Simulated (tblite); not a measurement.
**C3H9BrSi (charge −1): frequency calculation**

System: C3H9BrSi, charge −1, multiplicity 2.
Method: GFN2-xTB harmonic vibrations, gas phase (tblite 0.8.0).

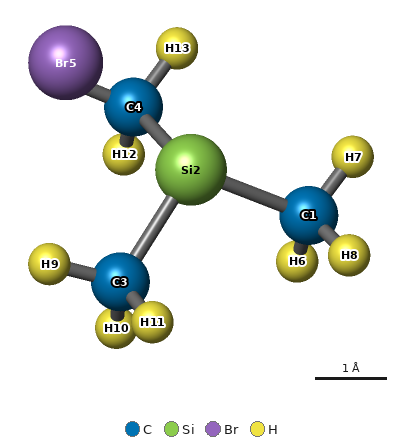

Figure 1. The structure (ball-and-stick view, seen at a tilt; atoms are numbered from 1 in the order of the input).

Input file:
```
{"job": {"kind": "ir", "xc": "GFN2-xTB", "basis": "xTB"}, "charge": -1, "multiplicity": 2}
C     -0.588099     1.522595    -0.961401
Si     0.065338     0.380829     0.461208
C      1.643240    -0.415735    -0.268586
C     -1.276511    -0.982204     0.579379
Br     1.086851    -0.263863     3.284715
H     -0.727024     0.966556    -1.891903
H     -1.546566     1.961827    -0.689469
H      0.097180     2.340387    -1.171836
H      2.030956    -1.170077     0.407482
H      1.457844    -0.883361    -1.238889
H      2.422020     0.328775    -0.407428
H     -1.406698    -1.511398    -0.369430
H     -2.238118    -0.550118     0.849868
H     -1.024057    -1.718675     1.336428
```

The first line tells a small driver script what to run in tblite; the rest is the geometry in Å.

Machine: 1 CPU thread, shared host.

Launch command:
```bash
OMP_NUM_THREADS=1 python <driver script> task.json out
```

Log:
```
mode    cm-1     km/mol
  1      68.0      2.92
  2      74.6      0.49
  3     102.9      1.70
  4     116.0      0.83
  5     145.8      0.08
  6     155.3      0.15
  7     187.3      1.68
  8     191.4      2.60
  9     216.0     20.23
 10     623.2     42.18
 11     683.2     49.24
 12     719.8     31.00
 13     777.7      1.85
 14     785.7      1.48
 15     801.6      0.31
 16     840.1    114.07
 17     846.2    107.44
 18     856.8    289.24
 19    1358.6      4.59
 20    1366.6      1.69
 21    1373.2      1.09
 22    1501.0      1.79
 23    1507.8      3.79
 24    1514.4      1.29
 25    1516.6      0.99
 26    1518.4      3.23
 27    1529.9      5.19
 28    2920.5     20.74
 29    2927.4     27.81
 30    2937.3    286.73
 31    3000.3     25.91
 32    3008.7     92.83
 33    3015.1     43.58
 34    3029.9     62.75
 35    3042.6     29.46
 36    3055.7     45.27
ZPE 288.991  H(298)-E 316.919  G(298)-E 194.234 kJ/mol  S 411.49 J/(mol K)
```

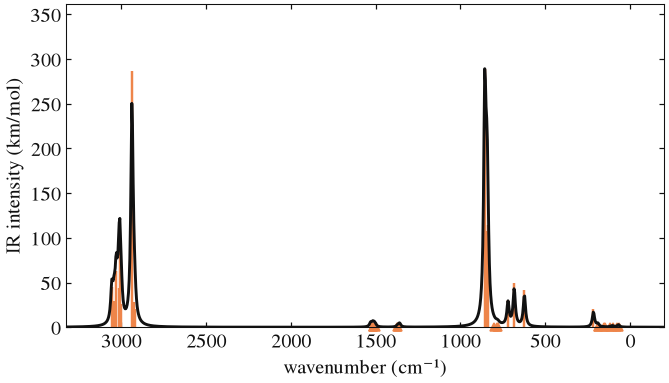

Figure 2. Harmonic infrared spectrum, unscaled: sticks (degenerate modes added up, dark ones marked on the axis) with a Lorentzian envelope of 16 cm⁻¹ full width, scaled to the tallest stick. 36 modes from 68 to 3056 cm⁻¹, none imaginary. The strongest line is at 857 cm⁻¹ (289 km/mol).

Results in brief:

- outcome: converged
- total energy: −462.7436 eV
- zero-point energy: 69.0700 kcal/mol
- peak memory: 0.31 GiB

Timing: the GFN2-xTB harmonic vibrations run behind this (14 atoms in its input) took 0.39 s on one thread of Arm Neoverse V2. The machine was shared with other jobs.
